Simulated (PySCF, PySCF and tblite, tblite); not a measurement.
**C9H10O2: conformers and averaged spectra**

Aim: find the conformers of C9H10O2 (`COC(=O)c1ccc(C)cc1`), weigh them, and average their properties.

Programs: PySCF 2.14.0 with density-fitted response routines of our own, and tblite 0.8.0. All values are computed, except where a source is named. Atoms count from 0 throughout.

## Step 1: The starting structure

21 atoms, charge 0, multiplicity 1; geometry from: MMFF94s geometry.

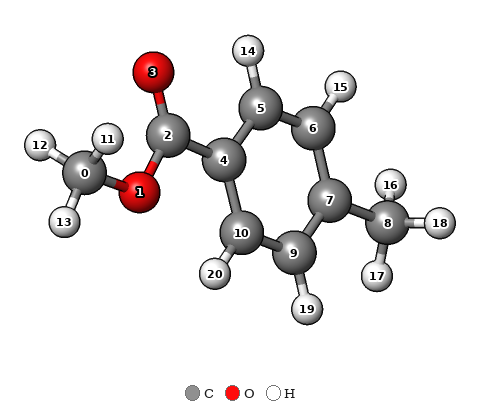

The starting geometry (carbon grey, oxygen red, hydrogen white), atoms numbered.

## Step 2: GFN2-xTB relaxation, conformer 1

Job settings and geometry (Å):

```
{"job": {"xc": "GFN2-xTB", "basis": "xTB", "kind": "relax"}, "charge": 0, "multiplicity": 1}
C      4.117300    -0.309000    -0.267300
O      2.685500    -0.446000    -0.361700
C      2.008800     0.456300     0.383000
O      2.489400     1.350400     1.057300
C      0.532200     0.243200     0.247500
C     -0.334800     1.100800     0.932400
C     -1.713900     0.944600     0.833000
C     -2.249300    -0.078100     0.055400
C     -3.737600    -0.236500    -0.079700
C     -1.396400    -0.930400    -0.650500
C     -0.009100    -0.773300    -0.560000
H      4.414900     0.668000    -0.647800
H      4.441700    -0.442900     0.775400
H      4.570100    -1.082600    -0.889700
H      0.069200     1.909100     1.557300
H     -2.370000     1.623600     1.391400
H     -4.249300     0.090500     0.838200
H     -4.016700    -1.285200    -0.253800
H     -4.107300     0.373800    -0.911700
H     -1.788600    -1.718200    -1.279600
H      0.635100    -1.441200    -1.110000
```

Run with:

```bash
$ OMP_NUM_THREADS=1 python ens_run.py task.json out
```

The driver reads the study from task.json and runs its stages one after another.

Standard output:

```text
step      E/eV     max force
  0    -884.40054    1.285
  1    -884.45984    0.955
  2    -884.48134    0.439
  3    -884.48992    0.318
  4    -884.49578    0.176
  5    -884.49911    0.120
  6    -884.50057    0.088
  7    -884.50161    0.062
  8    -884.50220    0.047
  9    -884.50254    0.042
 10    -884.50276    0.031
 11    -884.50276    0.031
 12    -884.50285    0.022
 13    -884.50300    0.036
 14    -884.50305    0.038
 15    -884.50316    0.033
 16    -884.50328    0.025
 17    -884.50333    0.019
 18    -884.50338    0.013
 19    -884.50340    0.015
 20    -884.50341    0.012
 21    -884.50343    0.011
 22    -884.50343    0.006
 23    -884.50344    0.005
 24    -884.50344    0.005
 25    -884.50344    0.004
```

Gain 0.103 eV; displacement 0.03 Å root mean square.

## Step 3: Shieldings, conformer 1: PBE0/pcSseg-1 in chloroform

Job settings and geometry (Å):

```
{"job": {"xc": "PBE0", "basis": "pcSseg-1", "solvent": "chloroform", "kind": "nmr", "pop": true}, "charge": 0, "multiplicity": 1}
C      4.102993    -0.303177    -0.262880
O      2.693718    -0.438243    -0.343619
C      1.978956     0.451204     0.368143
O      2.491260     1.315732     1.037818
C      0.520389     0.246225     0.234692
C     -0.336619     1.097669     0.928880
C     -1.703601     0.936256     0.834011
C     -2.246939    -0.074381     0.047041
C     -3.730302    -0.235385    -0.071834
C     -1.384937    -0.919661    -0.644890
C     -0.015759    -0.766808    -0.556242
H      4.412242     0.680454    -0.622867
H      4.437559    -0.417610     0.770435
H      4.519904    -1.088052    -0.888911
H      0.092809     1.878028     1.538711
H     -2.361739     1.599353     1.376851
H     -4.231604     0.099521     0.833086
H     -3.995082    -1.272666    -0.262599
H     -4.101267     0.364697    -0.903492
H     -1.796104    -1.708223    -1.258972
H      0.645203    -1.427992    -1.094128
```

Standard output:

```text
coarse grid: 18152 points
cycle   1  E = -498.5848497788  dE =  1.986e+00  |g| = 8.876e-01  |ddm| = 4.472e+00
cycle   2  E = -498.3336525324  dE =  2.512e-01  |g| = 1.480e+00  |ddm| = 2.097e+00
cycle   3  E = -498.7252585128  dE = -3.916e-01  |g| = 2.316e-01  |ddm| = 1.497e+00
cycle   4  E = -498.7350688743  dE = -9.810e-03  |g| = 7.889e-02  |ddm| = 2.418e-01
cycle   5  E = -498.7360306459  dE = -9.618e-04  |g| = 2.332e-02  |ddm| = 5.986e-02
cycle   6  E = -498.7361467218  dE = -1.161e-04  |g| = 4.570e-03  |ddm| = 2.499e-02
cycle   7  E = -498.7361505846  dE = -3.863e-06  |g| = 1.657e-03  |ddm| = 4.874e-03
final grid: 177008 points
cycle   8  E = -498.8223385451  dE = -3.575e-05  |g| = 1.348e-02  |ddm| = 5.720e-02
cycle   9  E = -498.8223016003  dE =  3.694e-05  |g| = 1.974e-02  |ddm| = 2.857e-02
cycle  10  E = -498.8223742123  dE = -7.261e-05  |g| = 2.366e-03  |ddm| = 1.726e-02
cycle  11  E = -498.8223752948  dE = -1.082e-06  |g| = 4.955e-04  |ddm| = 2.055e-03
cycle  12  E = -498.8223753370  dE = -4.220e-08  |g| = 1.674e-04  |ddm| = 5.155e-04
cycle  13  E = -498.8223753419  dE = -4.974e-09  |g| = 4.433e-05  |ddm| = 1.631e-04
cycle  14  E = -498.8223753423  dE = -4.097e-10  |g| = 1.424e-05  |ddm| = 5.421e-05
converged SCF energy = -498.8223753423

GIAO shielding tensors (ppm)
atom      isotropic    diamagn.    paramagn.     s11        s22        s33       span
  0 C      132.809     239.352    -106.543    102.945    117.103    178.379     75.433
  1 O      155.094     404.226    -249.132    -31.297    245.249    251.329    282.626
  2 C       12.232     251.602    -239.370    -78.153     45.386     69.464    147.618
  3 O      -57.057     404.861    -461.918   -309.221   -198.303    336.353    645.574
  4 C       55.842     261.546    -205.704    -35.653     41.439    161.741    197.393
  5 C       49.813     249.842    -200.030    -58.835     28.280    179.993    238.827
  6 C       52.297     253.578    -201.281    -51.251     42.589    165.552    216.803
  7 C       34.697     263.766    -229.069    -69.229     -4.104    177.424    246.653
  8 C      162.819     242.615     -79.795    143.033    156.310    189.115     46.083
  9 C       52.452     254.473    -202.021    -51.119     43.287    165.190    216.309
 10 C       50.630     251.119    -200.489    -52.894     26.706    178.079    230.973
 11 H       27.477      26.270       1.207     23.684     25.159     33.587      9.903
 12 H       27.484      26.186       1.297     23.685     25.166     33.599      9.914
 13 H       27.540      26.463       1.077     23.322     26.198     33.100      9.778
 14 H       23.185      33.599     -10.414     18.810     22.863     27.882      9.073
 15 H       23.912      33.034      -9.123     19.958     23.563     28.215      8.257
 16 H       29.184      27.015       2.169     24.086     28.655     34.811     10.725
 17 H       29.180      27.250       1.930     24.059     28.716     34.763     10.704
 18 H       28.826      26.122       2.705     25.732     25.835     34.912      9.180
 19 H       23.983      33.759      -9.776     20.015     23.544     28.388      8.373
 20 H       23.279      34.308     -11.029     18.454     22.743     28.640     10.186
```

Run time: 1.9 min. Hardware: 1 thread of Intel Xeon Platinum 8259CL at 2.50GHz, shared host; peak memory 1.3 GiB.

This run: HOMO -7.32 eV, LUMO -1.31 eV; dipole 2.88 D.

Orbitals, density, ELF and potential are computed afterwards from the orbital file.

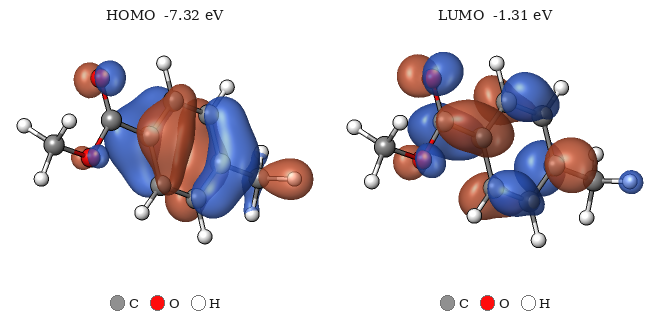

Frontier orbitals at PBE0/pcSseg-1; each surface holds 70 % of the orbital's density, blue and red mark the sign.

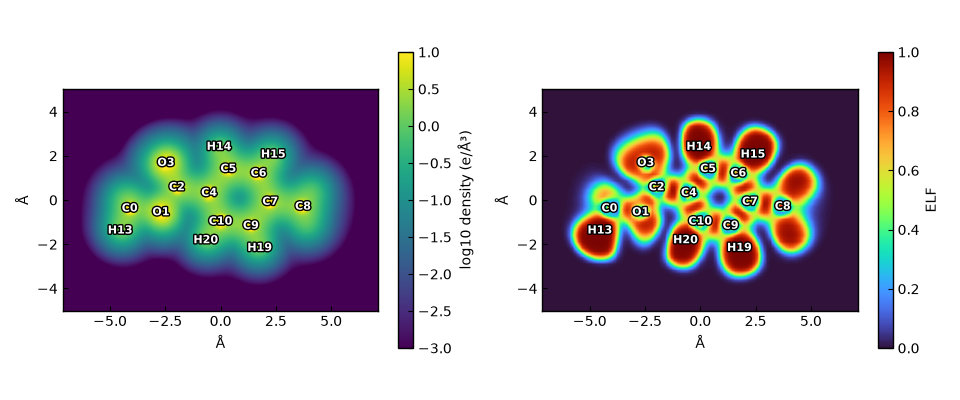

Density (left) and ELF (right) in a plane through or near 16 of the atoms.

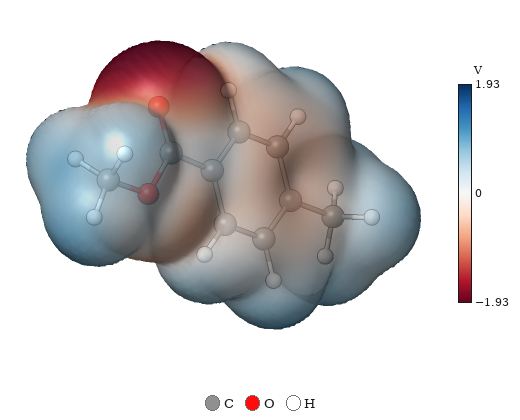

Electrostatic potential on the surface of density 0.002 e/bohr³; red is low, blue high. It runs from -1.93 V near O3 to 1.03 V near H19.

## Step 4: Couplings, conformer 1: B3LYP/6-31G*+pcJ-1

The job, as its differences from that of step 3:

```diff
@@ -1,2 +1,2 @@
-{"job": {"xc": "PBE0", "basis": "pcSseg-1", "solvent": "chloroform", "kind": "nmr", "pop": true}, "charge": 0, "multiplicity": 1}
+{"job": {"xc": "B3LYP", "basis": {"default": "6-31G*", "H": "pcJ-1"}, "nuclei": ["H", "F", "P", "Si", "B"], "kind": "j"}, "charge": 0, "multiplicity": 1}
 C      4.102993    -0.303177    -0.262880
```

Standard output:

```text
coarse grid: 18152 points
cycle   1  E = -499.3504282339  dE =  1.930e+00  |g| = 9.754e-01  |ddm| = 4.525e+00
cycle   2  E = -498.9254828623  dE =  4.249e-01  |g| = 1.773e+00  |ddm| = 2.389e+00
cycle   3  E = -499.5178656923  dE = -5.924e-01  |g| = 3.574e-01  |ddm| = 1.764e+00
cycle   4  E = -499.5434689575  dE = -2.560e-02  |g| = 1.036e-01  |ddm| = 3.813e-01
cycle   5  E = -499.5451843205  dE = -1.715e-03  |g| = 3.658e-02  |ddm| = 9.429e-02
cycle   6  E = -499.5454921850  dE = -3.079e-04  |g| = 7.293e-03  |ddm| = 4.079e-02
cycle   7  E = -499.5455030606  dE = -1.088e-05  |g| = 3.241e-03  |ddm| = 9.986e-03
cycle   8  E = -499.5455058018  dE = -2.741e-06  |g| = 8.146e-04  |ddm| = 3.819e-03
final grid: 177008 points
cycle   9  E = -499.4541248507  dE = -4.615e-05  |g| = 7.780e-03  |ddm| = 3.667e-02
cycle  10  E = -499.4541165592  dE =  8.291e-06  |g| = 9.758e-03  |ddm| = 1.684e-02
cycle  11  E = -499.4541399196  dE = -2.336e-05  |g| = 2.260e-03  |ddm| = 1.069e-02
cycle  12  E = -499.4541410083  dE = -1.089e-06  |g| = 4.102e-04  |ddm| = 2.219e-03
cycle  13  E = -499.4541410342  dE = -2.582e-08  |g| = 1.871e-04  |ddm| = 4.677e-04
cycle  14  E = -499.4541410405  dE = -6.358e-09  |g| = 5.879e-05  |ddm| = 1.924e-04
cycle  15  E = -499.4541410413  dE = -7.833e-10  |g| = 1.821e-05  |ddm| = 6.810e-05
converged SCF energy = -499.4541410413

Indirect spin-spin couplings (Hz)
  i      j    bonds     total        FC       PSO       DSO        SD
 11 H   12 H    2    -13.057   -12.608     1.825    -2.275         -
 11 H   13 H    2    -10.851   -10.222     2.026    -2.655         -
 11 H   14 H    6     -0.238    -0.074     0.360    -0.525         -
 11 H   15 H    7     -0.202     0.015     0.434    -0.651         -
 11 H   19 H    7     -0.191     0.030     0.465    -0.686         -
 11 H   20 H    6     -0.258    -0.056     0.493    -0.695         -
 12 H   13 H    2    -10.857   -10.228     2.026    -2.654         -
 12 H   14 H    6     -0.238    -0.074     0.357    -0.520         -
 12 H   15 H    7     -0.201     0.016     0.432    -0.648         -
 12 H   19 H    7     -0.191     0.029     0.465    -0.685         -
 12 H   20 H    6     -0.261    -0.058     0.497    -0.700         -
 13 H   14 H    6     -0.306     0.022     0.706    -1.035         -
 13 H   15 H    7     -0.243     0.014     0.525    -0.782         -
 13 H   16 H    9     -0.161    -0.000     0.339    -0.500         -
 14 H   15 H    3      9.125     9.260     0.058    -0.193         -
 14 H   18 H    5      0.392     0.707     0.638    -0.953         -
 14 H   20 H    4      1.055     1.718     1.194    -1.857         -
 15 H   17 H    4     -0.620    -0.165     1.039    -1.494         -
 15 H   18 H    4     -1.636    -1.570     0.197    -0.263         -
 15 H   19 H    4      1.039     1.714     1.236    -1.911         -
 16 H   17 H    2    -12.783   -12.258     2.148    -2.673         -
 16 H   18 H    2    -17.128   -16.719     2.167    -2.575         -
 16 H   19 H    4     -0.614    -0.159     1.036    -1.490         -
 17 H   18 H    2    -17.113   -16.705     2.166    -2.574         -
 18 H   19 H    4     -1.647    -1.582     0.194    -0.259         -
 18 H   20 H    5      0.400     0.708     0.628    -0.936         -
 19 H   20 H    3      9.132     9.244     0.009    -0.121         -
```

Run time: 2 min. Hardware: 1 thread of Intel Xeon Platinum 8259CL at 2.50GHz, shared host; peak memory 1.2 GiB.

Key values: HOMO -6.76 eV, LUMO -1.06 eV; dipole 2.17 D.

## Step 5: Averages: properties at PBE0/pcSseg-1 in chloroform

Job settings and geometry (Å):

```
{"job": {"study": "conf", "smiles": "COC(=O)c1ccc(C)cc1", "search": {"seed": 3767, "n_embed": 90, "ff_keep": 18, "window": 3.0, "nmax": 6, "temps": [180, 230, 298.15, 330, 400], "t_ref": 298.15, "order": 0.001}, "level": {"nmr": {"xc": "PBE0", "basis": "pcSseg-1", "solvent": "chloroform"}, "j": {"xc": "B3LYP", "basis": {"default": "6-31G*", "H": "pcJ-1"}, "nuclei": ["H", "F", "P", "Si", "B"]}}, "kind": "conf"}, "charge": 0, "multiplicity": 1}
C      4.102993    -0.303177    -0.262880
O      2.693718    -0.438243    -0.343619
C      1.978956     0.451204     0.368143
O      2.491260     1.315732     1.037818
C      0.520389     0.246225     0.234692
C     -0.336619     1.097669     0.928880
C     -1.703601     0.936256     0.834011
C     -2.246939    -0.074381     0.047041
C     -3.730302    -0.235385    -0.071834
C     -1.384937    -0.919661    -0.644890
C     -0.015759    -0.766808    -0.556242
H      4.412242     0.680454    -0.622867
H      4.437559    -0.417610     0.770435
H      4.519904    -1.088052    -0.888911
H      0.092809     1.878028     1.538711
H     -2.361739     1.599353     1.376851
H     -4.231604     0.099521     0.833086
H     -3.995082    -1.272666    -0.262599
H     -4.101267     0.364697    -0.903492
H     -1.796104    -1.708223    -1.258972
H      0.645203    -1.427992    -1.094128
```

Standard output:

```text
conformer  sym    E(xTB)   E(DFT)   G(298.15 K)  weight  dipole/D
    1     C1      0.000    0.000    0.000   1.0000    2.883

mean shielding (ppm) by class
class atoms           180 K      230 K   298.15 K      330 K      400 K
  0 C  0            132.809    132.809    132.809    132.809    132.809
  1 O  1            155.094    155.094    155.094    155.094    155.094
  2 C  2             12.232     12.232     12.232     12.232     12.232
  3 O  3            -57.057    -57.057    -57.057    -57.057    -57.057
  4 C  4             55.842     55.842     55.842     55.842     55.842
  5 C  5,10          50.222     50.222     50.222     50.222     50.222
  6 C  6,9           52.375     52.375     52.375     52.375     52.375
  7 C  7             34.697     34.697     34.697     34.697     34.697
  8 C  8            162.819    162.819    162.819    162.819    162.819
  9 H  11,12,13        27.5       27.5       27.5       27.5       27.5
 10 H  14,20         23.232     23.232     23.232     23.232     23.232
 11 H  15,19         23.947     23.947     23.947     23.947     23.947
 12 H  16,17,18      29.063     29.063     29.063     29.063     29.063
```

The search (ETKDG and KDG, MMFF94s, GFN2-xTB) embedded 90 structures, kept 1 distinct ones after the force field and 1 after xTB; 1 within 3.0 kcal/mol was carried on. Energies: PBE0/pcSseg-1 in chloroform with D3(BJ).

Conformer by conformer (298 K):

| no. | group | mirror pair | ΔE xTB | ΔE DFT | ΔG | weight (%) | μ (D) | C0–O1–C2–O3 (°) | O1–C2–C4–C5 (°) | A, B, C (GHz) |
| --- | --- | --- | --- | --- | --- | --- | --- | --- | --- | --- |
| 1 | C1 | no | 0.00 | 0.00 | 0.00 | 100.0 | 2.88 | 0 | 180 | 3.44, 0.58, 0.50 |

Energies in kcal/mol. ΔG holds xTB vibrations and rotation, symmetry numbers and mirror pairs.

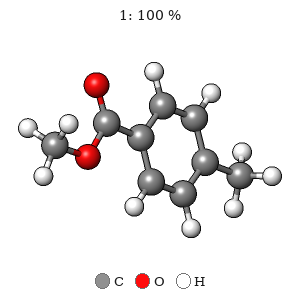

The one conformer.

Shifts against references run at the same level (¹³C TMS 187.6, ¹H TMS 31.70, ¹⁷O H2O 342.2 ppm of shielding), by class of atoms, at 298 K:

| atoms | environment | average |
| --- | --- | --- |
| C2 | ester carbonyl carbon | 175.4 |
| C7 | substituted aromatic carbon | 152.9 |
| C5, C10 | aromatic CH | 137.4 |
| C6, C9 | aromatic CH | 135.2 |
| C4 | substituted aromatic carbon | 131.7 |
| C0 | methyl carbon bonded to O | 54.8 |
| C8 | methyl carbon on an aromatic ring | 24.8 |
| H14, H20 | hydrogen on an aromatic CH | 8.47 |
| H15, H19 | hydrogen on an aromatic CH | 7.75 |
| H11, H12, H13 | hydrogen on a methyl carbon bonded to O | 4.20 |
| H16, H17, H18 | hydrogen on a methyl carbon on an aromatic ring | 2.64 |
| O3 | ester carbonyl oxygen | 399.3 |
| O1 | ester alkoxy oxygen | 187.1 |

Couplings (Hz, B3LYP/6-31G*+pcJ-1; one pair named for each class), from conformers that hold 100 % of the weight:

| pair | bonds | average |
| --- | --- | --- |
| H16–H17 | 2 | -15.7 |
| H11–H12 | 2 | -11.6 |
| H14–H15 | 3 | 9.1 |
| H14–H20 | 4 | 1.1 |
| H15–H19 | 4 | 1.0 |
| H15–H16 | 4 | -0.8 |

Effective distances for nuclear Overhauser effects, ⟨r⁻⁶⟩^(−1/6) over all pairs of two classes (Å): H14···H15 2.76; H15···H16 2.81.

## Step 6: What came out

```
                                         quantity                                                 value
                                       conformers  1; the first in weight is no. 1 (C1), 100 % at 298 K
                          root-mean-square dipole                                                2.88 D
averaged ¹³C shifts (PBE0/pcSseg-1 in chloroform)     175.4, 152.9, 137.4, 135.2, 131.7, 54.8, 24.8 ppm
 averaged ¹H shifts (PBE0/pcSseg-1 in chloroform)                            8.47, 7.75, 4.20, 2.64 ppm
```

**Reading.** The search found one conformer in the window, so the averages are its own values.
